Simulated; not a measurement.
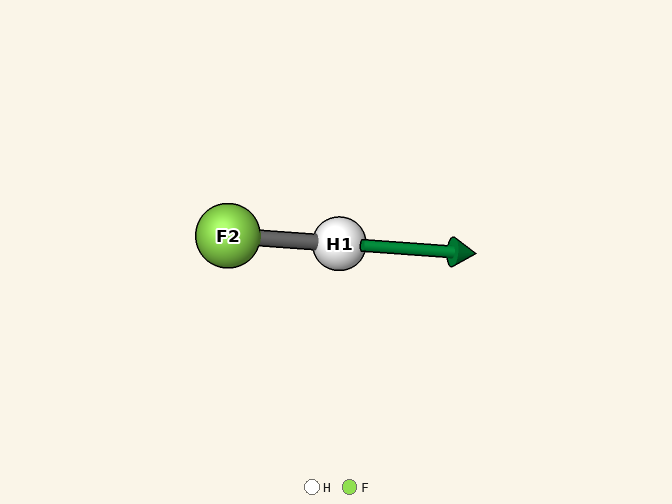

The arrows show one normal mode. Harmonic vibrations computed with RKS PBE0-D4/def2-TZVP at a stationary point of the same level.

> What kind of motion is it?

Mostly F–H stretching.

> Estimate its harmonic wavenumber.

4153 cm⁻¹; it is mode 1 of 1 counted from the lowest.

Cost: the PBE0-D4/def2-TZVP vibrational analysis behind this (2 atoms in its input) took 0.7 s of wall time on 8 threads of Arm Neoverse V1. The host was shared, and the program was a development build.
